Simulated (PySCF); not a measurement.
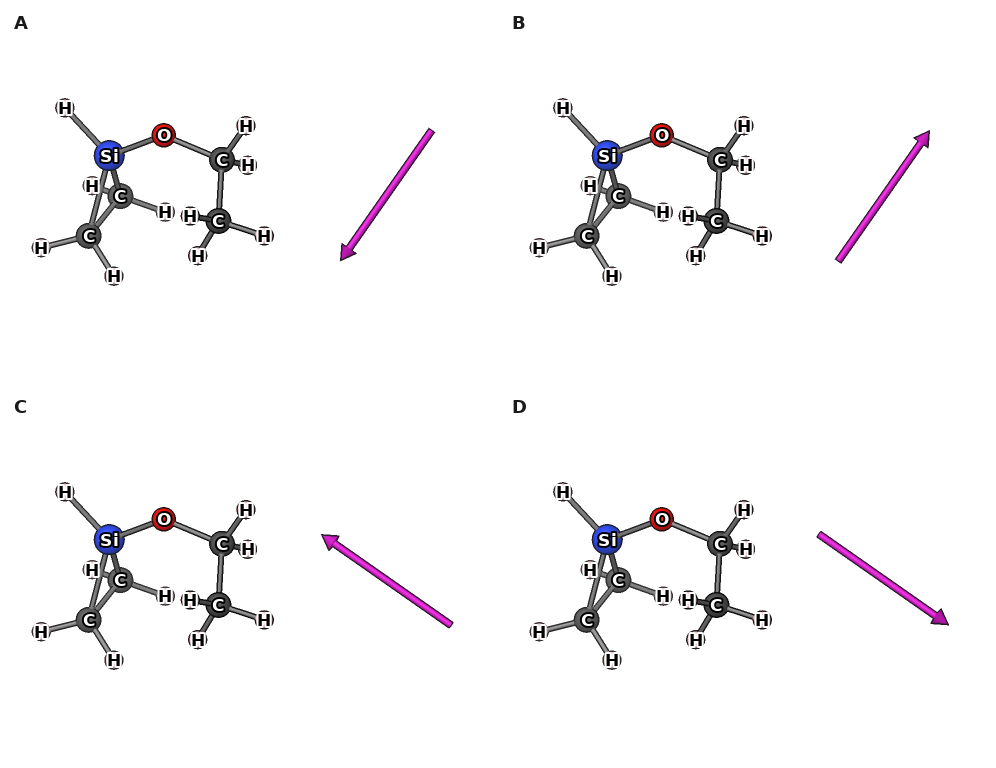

The same molecule four times, each with an arrow. Geometry: an end point of a reaction path computed with GFN2-xTB. Method: PBE0/pcSseg-1, gas phase (PySCF 2.14.0).

Which arrow points along the dipole moment, from the negative to the positive end?

Answer. D. The dipole moment is 1.28 D.

Time and hardware: the PBE0/pcSseg-1 NMR shielding run behind this (16 atoms in its input) took 15 s of wall time on one thread of Arm Neoverse V1, with a peak memory of 0.8 GiB. The host was shared with other jobs.
